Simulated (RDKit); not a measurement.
# One shape, several levels: C3H4OSi (SMILES O=C1C=C[SiH2]1)

We compute a comparison of 3 runs (MMFF94, UFF, extended Hückel) of C3H4OSi. The job is set up through a Python script.

The calculation is run with RDKit 2026.09.1.

2 further runs of the same task are left out: 2 set aside as unsound or not needed.

### Step 1. The molecule

C3H4OSi has 9 atoms, charge 0, and is taken as a singlet. As SMILES, `O=C1C=C[SiH2]1`. Geometry: relaxed at GFN2-xTB.

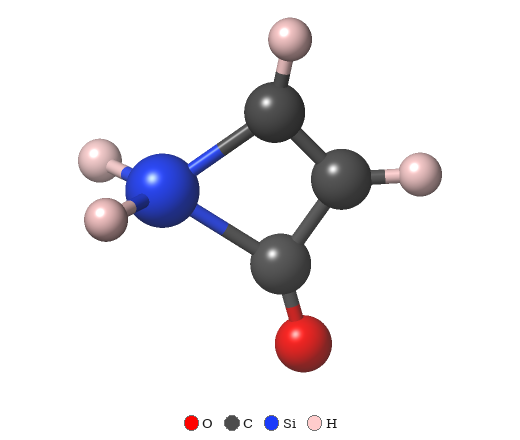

Viewed from a chosen angle; oxygen red, carbon dark grey, silicon blue, hydrogen pink.

### Step 2. A single-point energy at MMFF94 (run 1)

mol.xyz reads:

```xyz
9

O      1.689500    -0.761350     1.505080
C      0.863970    -0.365940     0.722240
C      1.018560     0.297940    -0.590340
C     -0.254720     0.495500    -0.975980
Si    -1.079130    -0.280710     0.554080
H      1.941720     0.549450    -1.089640
H     -0.569890     0.962890    -1.895600
H     -1.805750     0.630600     1.432020
H     -1.804260    -1.528380     0.338150
```

job.py reads:

```python
# MMFF94 energy with RDKit
import json
import numpy as np
from rdkit import Chem
from rdkit.Chem import AllChem
from rdkit.Chem import rdDetermineBonds

mol = Chem.MolFromXYZFile("mol.xyz")
rdDetermineBonds.DetermineBonds(mol, charge=0)
print("perceived SMILES:", Chem.MolToSmiles(Chem.RemoveHs(mol)))
symbols = [a.GetSymbol() for a in mol.GetAtoms()]
start = mol.GetConformer().GetPositions().copy()

props = AllChem.MMFFGetMoleculeProperties(mol, mmffVariant="MMFF94")
ff = AllChem.MMFFGetMoleculeForceField(mol, props)
e = ff.CalcEnergy()
g = np.array(ff.CalcGrad()).reshape(-1, 3)
print(f"MMFF94 energy {e:.5f} kcal/mol, gradient norm {np.linalg.norm(g):.4f} kcal/mol/angstrom")
print("atom  type  charge   gradient")
for i, a in enumerate(symbols):
    print(f"{a:<2}{i + 1:<3} {props.GetMMFFAtomType(i):4d} {props.GetMMFFPartialCharge(i):8.4f}  " + " ".join(f"{c:9.4f}" for c in g[i]))
names = ["Bond", "Angle", "StretchBend", "Oop", "Torsion", "VdW", "Ele"]
terms = []
for name in names:
    for other in names:
        getattr(props, f"SetMMFF{other}Term")(other == name)
    terms.append(AllChem.MMFFGetMoleculeForceField(mol, props).CalcEnergy())
    print(f"{name:<12} {terms[-1]:11.5f} kcal/mol")
json.dump(dict(symbols=symbols, start=start.tolist(), energy=e, gradient=g.tolist(), charges_other=[props.GetMMFFPartialCharge(i) for i in range(len(symbols))], atom_types=[str(props.GetMMFFAtomType(i)) for i in range(len(symbols))], energy_term_names=names, energy_terms=terms), open("results.json", "w"))
```

Launch:

```console
$ python job.py
```

Standard output:

```text
perceived SMILES: O=C1C=C[SiH2]1
MMFF94 energy 56.25084 kcal/mol, gradient norm 105.4871 kcal/mol/angstrom
atom  type  charge   gradient
O 1      7  -0.5700     6.2182   16.6908  -32.9471
C 2      3   0.4520    53.1468  -18.4390   36.3362
C 3     30  -0.2210   -18.4373    0.0448    0.1915
C 4     30  -0.4100    11.3517    6.2273  -12.4299
Si5     19   0.8490   -62.5407    2.1823   -4.3787
H 6      5   0.1500    -7.0374   -4.0697    7.9275
H 7      5   0.1500    14.2865   -2.6155    5.2513
H 8      5  -0.2000     1.4934  -10.3800   -5.2395
H 9      5  -0.2000     1.5189   10.3590    5.2887
Bond             2.14472 kcal/mol
Angle           21.17825 kcal/mol
StretchBend      0.89151 kcal/mol
Oop              0.00001 kcal/mol
Torsion          0.00007 kcal/mol
VdW              0.03320 kcal/mol
Ele             32.00307 kcal/mol
```

Run time: 0.18 s. Hardware: 1 thread of Arm Neoverse V2, shared host.

### Step 3. A single-point energy at UFF (run 2)

mol.sdf reads:

```

     RDKit          3D

  9  9  0  0  0  0  0  0  0  0999 V2000
    1.6895   -0.7614    1.5051 O   0  0  0  0  0  0  0  0  0  0  0  0
    0.8640   -0.3659    0.7222 C   0  0  0  0  0  0  0  0  0  0  0  0
    1.0186    0.2979   -0.5903 C   0  0  0  0  0  0  0  0  0  0  0  0
   -0.2547    0.4955   -0.9760 C   0  0  0  0  0  0  0  0  0  0  0  0
   -1.0791   -0.2807    0.5541 Si  0  0  0  0  0  4  0  0  0  0  0  0
    1.9417    0.5494   -1.0896 H   0  0  0  0  0  0  0  0  0  0  0  0
   -0.5699    0.9629   -1.8956 H   0  0  0  0  0  0  0  0  0  0  0  0
   -1.8058    0.6306    1.4320 H   0  0  0  0  0  0  0  0  0  0  0  0
   -1.8043   -1.5284    0.3382 H   0  0  0  0  0  0  0  0  0  0  0  0
  2  1  2  0
  3  2  1  0
  4  3  2  0
  5  4  1  0
  5  2  1  0
  6  3  1  0
  7  4  1  0
  8  5  1  0
  9  5  1  0
M  END
$$$$
```

job.py reads:

```python
import json
import numpy as np
from rdkit import Chem
from rdkit.Chem import AllChem

molecule = Chem.MolFromMolFile("mol.sdf", removeHs=False)
symbols = [a.GetSymbol() for a in molecule.GetAtoms()]
start = molecule.GetConformer().GetPositions().copy()

ff = AllChem.UFFGetMoleculeForceField(molecule)
e = ff.CalcEnergy()
g = np.array(ff.CalcGrad()).reshape(-1, 3)
print(f"UFF energy {e:.5f} kcal/mol, gradient norm {np.linalg.norm(g):.4f} kcal/mol/angstrom")
json.dump(dict(symbols=symbols, start=start.tolist(), energy=e, gradient=g.tolist()), open("results.json", "w"))
```

Launch:

```console
$ python job.py
```

Standard output:

```text
UFF energy 58.90563 kcal/mol, gradient norm 242.9975 kcal/mol/angstrom
```

Wall time 0.18 s (1 thread of Arm Neoverse V2, shared host).

### Step 4. The charge distribution at extended Hückel (run 3)

mol.xyz is that of step 2.

run.py reads:

```python
# eht eht with RDKit
import json
import numpy as np
from rdkit import Chem
from rdkit.Chem import AllChem
from rdkit.Chem import rdDetermineBonds
from rdkit.Chem import rdEHTTools

molecule = Chem.MolFromXYZFile("mol.xyz")
symbols = [a.GetSymbol() for a in molecule.GetAtoms()]
start = molecule.GetConformer().GetPositions().copy()

ok, res = rdEHTTools.RunMol(molecule, keepOverlapAndHamiltonianMatrices=True)
if not ok:
    raise RuntimeError("the extended Hueckel run failed")
eps = np.array(res.GetOrbitalEnergies())
nel = res.numElectrons
homo = (nel + 1) // 2 - 1
print(f"{res.numOrbitals} orbitals, {nel} valence electrons, sum of one-electron energies {res.totalEnergy:.4f} eV")
for i in range(max(0, homo - 5), min(len(eps), homo + 6)):
    print(f"{i + 1:4d} {eps[i]:10.4f} eV", "(HOMO)" if i == homo else "(LUMO)" if i == homo + 1 else "")
q = np.array(res.GetAtomicCharges())
print("Mulliken charges:", " ".join(f"{a}{i + 1}={c:+.3f}" for i, (a, c) in enumerate(zip(symbols, q))))
op = res.GetReducedOverlapPopulationMatrix()
pairs = [(k, i, op[i * (i + 1) // 2 + k]) for i in range(len(symbols)) for k in range(i) if abs(op[i * (i + 1) // 2 + k]) > 0.1]
print("reduced overlap populations above 0.1")
for k, i, p in pairs:
    print(f"  {symbols[k]}{k + 1}-{symbols[i]}{i + 1} {p:7.3f}")
json.dump(dict(symbols=symbols, start=start.tolist(), energy=res.totalEnergy * 23.060548, homo=eps[homo], lumo=eps[homo + 1] if homo + 1 < len(eps) else None, orbital_energies=eps.round(4).tolist(), charges_mulliken=q.tolist(), bond_orders=[[k + 1, i + 1, round(p, 4)] for k, i, p in pairs], nel=nel), open("results.json", "w"))
```

Launch:

```console
$ python run.py
```

Standard output:

```text
24 orbitals, 26 valence electrons, sum of one-electron energies -471.6242 eV
   8   -15.5228 eV
   9   -15.0335 eV
  10   -14.0559 eV
  11   -13.2999 eV
  12   -12.9708 eV
  13   -12.0650 eV (HOMO)
  14    -9.8620 eV (LUMO)
  15    -7.0834 eV
  16    -0.3103 eV
  17     5.9801 eV
  18     7.7999 eV
Mulliken charges: O1=-1.059 C2=+0.586 C3=-0.033 C4=-0.183 Si5=+1.012 H6=+0.033 H7=+0.037 H8=-0.197 H9=-0.197
reduced overlap populations above 0.1
  O1-C2   0.895
  C2-C3   0.903
  C2-C4  -0.113
  C3-C4   1.213
  C2-Si5   0.641
  C3-Si5  -0.165
  C4-Si5   0.633
  C3-H6   0.791
  C4-H7   0.795
  Si5-H8   0.742
  Si5-H9   0.743
```

It took 0.18 s on 1 thread of Arm Neoverse V2, shared host.

Atomic charges (e):

```csv
atom,Mulliken
O1,-1.059
C2,+0.586
C3,-0.033
C4,-0.183
Si5,+1.012
H6,+0.033
H7,+0.037
H8,-0.197
H9,-0.197
```

### Step 5. All runs side by side

```csv
run,level,task,energy (Eh),largest force (eV/Å),wall time
1,MMFF94,energy,0.089641,2.904,0.18 s
2,UFF,energy,0.093872,7.263,0.18 s
3,extended Hückel,properties,-17.331871,–,0.18 s
```

### Step 6. Summary of results

| quantity | value |
| --- | --- |
| run 3: sum of orbital energies | -17.33187 Eh |
| run 3: HOMO energy | -12.06 eV |
| run 3: LUMO energy | -9.86 eV |
| run 3: HOMO–LUMO gap | 2.20 eV |

**Reading.** Force-field and semi-empirical energies have zeros of their own, so their totals don't compare. All runs together took 0.54 s, the longest 0.18 s.
